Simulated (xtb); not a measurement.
## CH4BFSSi: frequency calculation (part 2 of 2)

Continued. System: CH4BFSSi, SMILES FB1[SiH2]CS1. Method: GFN2-xTB (xtb 6.7.1 later snapshot). The geometry was optimised with GFN2-xTB.

Geometry of the input (Å):
```
F  -2.2485  1.6211  -0.5875
B  -1.2462  0.7798  -0.3919
Si 0.4263  0.6707  0.6559
C  0.4728  -1.0343  -0.2621
S  -1.1104  -0.8149  -1.1914
H  0.4241  0.4445  2.1044
H  1.6180  1.4473  0.3014
H  0.3899  -1.9273  0.3510
H  1.2740  -1.1869  -0.9798
```

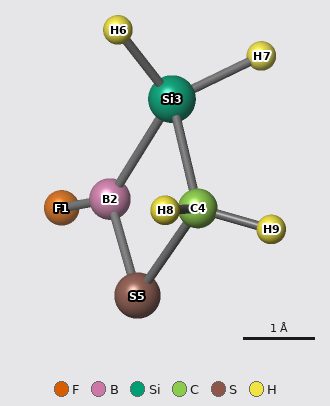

The input geometry (ball-and-stick view, seen at a tilt; atoms are numbered from 1 in the order of the input).

### The program's output, continued
```
         #    Occupation            Energy/Eh            Energy/eV
      -------------------------------------------------------------
         1        2.0000           -0.8172370             -22.2381
         2        2.0000           -0.7498822             -20.4053
         3        2.0000           -0.7095106             -19.3068
         4        2.0000           -0.5813498             -15.8193
         5        2.0000           -0.5480132             -14.9122
         6        2.0000           -0.5254133             -14.2972
         7        2.0000           -0.5249743             -14.2853
         8        2.0000           -0.4963841             -13.5073
         9        2.0000           -0.4841071             -13.1732
        10        2.0000           -0.4593602             -12.4998
        11        2.0000           -0.4463997             -12.1472
        12        2.0000           -0.4089650             -11.1285
        13        2.0000           -0.3918526             -10.6629
        14        2.0000           -0.3900130             -10.6128 (HOMO)
        15                         -0.2663762              -7.2485 (LUMO)
        16                         -0.2287575              -6.2248
        17                         -0.1935464              -5.2667
        18                         -0.1634598              -4.4480
        19                         -0.1450915              -3.9481
        20                         -0.1017934              -2.7699
        21                         -0.0803141              -2.1855
        22                         -0.0648278              -1.7641
        23                          0.0016172               0.0440
        24                          0.0220893               0.6011
        25                          0.0464280               1.2634
       ...                                ...                  ...
        34                          0.8077964              21.9813
      -------------------------------------------------------------
                  HL-Gap            0.1236367 Eh            3.3643 eV
             Fermi-level           -0.3281946 Eh           -8.9306 eV

     #   Z          covCN         q      C6AA      α(0)
     1   9          0.726    -0.266    11.945     4.081
     2   5          2.562     0.323    17.526     7.166
     3  14          3.974     0.406    99.034    19.030
     4   6          3.690    -0.141    23.428     6.927
     5  16          2.207    -0.223   150.589    20.654
     6   1          0.918    -0.083     4.997     3.496
     7   1          0.918    -0.083     4.996     3.496
     8   1          0.925     0.033     2.539     2.492
     9   1          0.925     0.033     2.539     2.492

 Mol. C6AA /au·bohr⁶  :       1763.827354
 Mol. C8AA /au·bohr⁸  :      68323.819141
 Mol. α(0) /au        :         69.834370

Wiberg/Mayer (AO) data.
largest (>0.10) Wiberg bond orders for each atom

 ---------------------------------------------------------------------------
     #   Z sym  total        # sym  WBO       # sym  WBO       # sym  WBO
 ---------------------------------------------------------------------------
     1   9      1.180 --     2      1.097
     2   5      3.384 --     5      1.303     1      1.097     3      0.871
     3  14      3.521 --     7      0.890     6      0.890     2      0.871
                             4      0.855
     4   6      3.918 --     5      1.014     9      0.987     8      0.987
                             3      0.855
     5  16      2.397 --     2      1.303     4      1.014
     6   1      0.993 --     3      0.890
     7   1      0.993 --     3      0.890
     8   1      0.999 --     4      0.987
Molecule has the following symmetry elements: (sigma)
It seems to be the Cs point group
     9   1      0.999 --     4      0.987
 ---------------------------------------------------------------------------

Topologies differ in total number of bonds
Writing topology from bond orders to xtbtopo.mol

molecular dipole:
                 x           y           z       tot (Debye)
 q only:        0.822       0.304       0.715
   full:        0.696       0.172       0.558       2.310
molecular quadrupole (traceless):
                xx          xy          yy          xz          yz          zz
 q only:       -2.364       1.889       0.900      -2.725      -0.105       1.464
  q+dip:       -2.095       1.574       0.299      -4.409      -2.065       1.796
   full:       -2.277       1.138       0.871      -4.332      -1.668       1.405

           -------------------------------------------------
          |               Frequency Printout                |
           -------------------------------------------------
 projected vibrational frequencies (cm⁻¹)
eigval :       -0.00    -0.00    -0.00     0.00     0.00     0.00
eigval :      104.34   251.45   271.34   371.86   467.26   504.78
eigval :      512.95   612.77   687.21   709.50   712.75   781.41
eigval :      830.88  1010.16  1130.30  1261.77  1447.63  2254.48
eigval :     2259.99  3011.61  3013.65
 reduced masses (amu)
    1:      5.84    2:      7.42    3:     11.19    4:     13.20    5:     15.25    6:      7.24
    7:      2.65    8:      2.23    9:     13.45   10:     12.40   11:      1.65   12:     10.57
   13:      1.12   14:      1.28   15:      4.21   16:      1.39   17:      3.83   18:      1.09
   19:     11.28   20:      1.04   21:      1.26   22:     12.06   23:      1.09   24:      1.05
   25:      1.03   26:      1.10   27:      1.06
 IR intensities (km·mol⁻¹)
    1:      0.78    2:      0.69    3:      0.16    4:      1.91    5:      0.05    6:      1.25
    7:      3.01    8:     30.38    9:     13.43   10:      4.72   11:      9.32   12:      5.41
   13:      5.31   14:    122.60   15:     29.47   16:     40.23   17:     67.27   18:    275.23
   19:     54.01   20:      4.47   21:      3.26   22:    351.75   23:      2.59   24:    387.11
   25:    185.74   26:     15.68   27:      1.91
 Raman intensities (Ä⁴*amu⁻¹)
    1:      0.00    2:      0.00    3:      0.00    4:      0.00    5:      0.00    6:      0.00
    7:      0.00    8:      0.00    9:      0.00   10:      0.00   11:      0.00   12:      0.00
   13:      0.00   14:      0.00   15:      0.00   16:      0.00   17:      0.00   18:      0.00
   19:      0.00   20:      0.00   21:      0.00   22:      0.00   23:      0.00   24:      0.00
   25:      0.00   26:      0.00   27:      0.00
 output can be read by thermo (or use thermo option).
 writing <g98.out> molden fake output.
 recommended (thermochemical) frequency scaling factor: 1.0
           -------------------------------------------------
          |             Thermodynamic Functions             |
           -------------------------------------------------

cs  symmetry found (for desy threshold:  0.10E+00) used in thermo

          ...................................................
          :                      SETUP                      :
          :.................................................:
          :  # frequencies                          21      :
          :  # imaginary freq.                       0      :
          :  linear?                             false      :
          :  only rotor calc.                    false      :
          :  symmetry                               cs      :
          :  rotational number                       1      :
          :  scaling factor                  1.0000000      :
          :  rotor cutoff                   50.0000000 cm⁻¹ :
          :  imag. cutoff                  -20.0000000 cm⁻¹ :
          :.................................................:

    mode    ω/cm⁻¹     T·S(HO)/kcal·mol⁻¹    T·S(FR)/kcal·mol⁻¹   T·S(vib)
   ------------------------------------------------------------------------
       1    104.34    -1.00526 ( 94.99%)    -0.83839 (  5.01%)    -0.99690
       2    251.45    -0.51293 ( 99.84%)    -0.57794 (  0.16%)    -0.51303
       3    271.34    -0.47336 ( 99.88%)    -0.55540 (  0.12%)    -0.47345
   ------------------------------------------------------------------------

   temp. (K)  partition function   enthalpy   heat capacity  entropy
                                   cal/mol     cal/K/mol   cal/K/mol   J/K/mol
 298.15  VIB   9.77                 2139.207     16.342     11.678
         ROT  0.184E+06              888.727      2.981     27.074
         INT  0.180E+07             3027.934     19.322     38.752
         TR   0.334E+26             1481.212      4.968     39.892
         TOT                        4509.1468    24.2904    78.6435   329.0446

       T/K    H(0)-H(T)+PV         H(T)/Eh          T*S/Eh         G(T)/Eh
   ------------------------------------------------------------------------
    298.15    0.718578E-02    0.577795E-01    0.373661E-01    0.204134E-01
   ------------------------------------------------------------------------

         :::::::::::::::::::::::::::::::::::::::::::::::::::::
         ::                  THERMODYNAMIC                  ::
         :::::::::::::::::::::::::::::::::::::::::::::::::::::
         :: total free energy         -15.126863872220 Eh   ::
         ::.................................................::
         :: total energy              -15.147277307572 Eh   ::
         :: zero point energy           0.050593739713 Eh   ::
         :: G(RRHO) w/o ZPVE           -0.030180304360 Eh   ::
         :: G(RRHO) contrib.            0.020413435352 Eh   ::
         :::::::::::::::::::::::::::::::::::::::::::::::::::::

           -------------------------------------------------
          | TOTAL ENERGY              -15.147277307572 Eh   |
          | TOTAL ENTHALPY            -15.089497785012 Eh   |
          | TOTAL FREE ENERGY         -15.126863872220 Eh   |
          | GRADIENT NORM               0.000067954463 Eh/α |
          | HOMO-LUMO GAP               3.364326700704 eV   |
           -------------------------------------------------

------------------------------------------------------------------------
------------------------------------------------------------------------
 total:
 *  cpu-time:     0 d,  0 h,  0 min,  0.213 sec
 * ratio c/w:     1.000 speedup
 SCF:
 *  cpu-time:     0 d,  0 h,  0 min,  0.007 sec
 * ratio c/w:     1.000 speedup
 analytical hessian:
 *  cpu-time:     0 d,  0 h,  0 min,  0.198 sec
 * ratio c/w:     1.000 speedup
```

### File vibspectrum
```
$vibrational spectrum
#  mode     symmetry     wave number   IR intensity    selection rules
#                         cm**(-1)      (km*mol⁻¹)        IR
     1                      -0.00         0.00000          -
     2                      -0.00         0.00000          -
     3                      -0.00         0.00000          -
     4                       0.00         0.00000          -
     5                       0.00         0.00000          -
     6                       0.00         0.00000          -
     7        a            104.34         3.01236         YES
     8        a            251.45        30.38112         YES
     9        a            271.34        13.42768         YES
    10        a            371.86         4.72113         YES
    11        a            467.26         9.32160         YES
    12        a            504.78         5.40924         YES
    13        a            512.95         5.30628         YES
    14        a            612.77       122.60029         YES
    15        a            687.21        29.46593         YES
    16        a            709.50        40.22523         YES
    17        a            712.75        67.26612         YES
    18        a            781.41       275.22574         YES
    19        a            830.88        54.00789         YES
    20        a           1010.16         4.46512         YES
    21        a           1130.30         3.26181         YES
    22        a           1261.77       351.75282         YES
    23        a           1447.63         2.59445         YES
    24        a           2254.48       387.11257         YES
    25        a           2259.99       185.73609         YES
    26        a           3011.61        15.68260         YES
    27        a           3013.65         1.90727         YES
$end
```

### Standard error
```
normal termination of xtb
```

### Summary

| quantity | value |
| --- | --- |
| outcome | converged |
| electrons treated | 28 |
| total energy | −15.147277 hartree |
| dispersion energy | −0.005886 hartree |
| basis functions | 36 |
| HOMO | −10.61 eV |
| LUMO | −7.25 eV |
| zero-point energy | 0.050594 hartree |
| dipole moment | 2.31 D |
| wavenumbers, lowest and highest | 104 and 3014 cm⁻¹ |
| hardware | 1 thread of Arm Neoverse V1, 24 GiB of memory available, shared host |
| peak memory | 0.073 GiB |
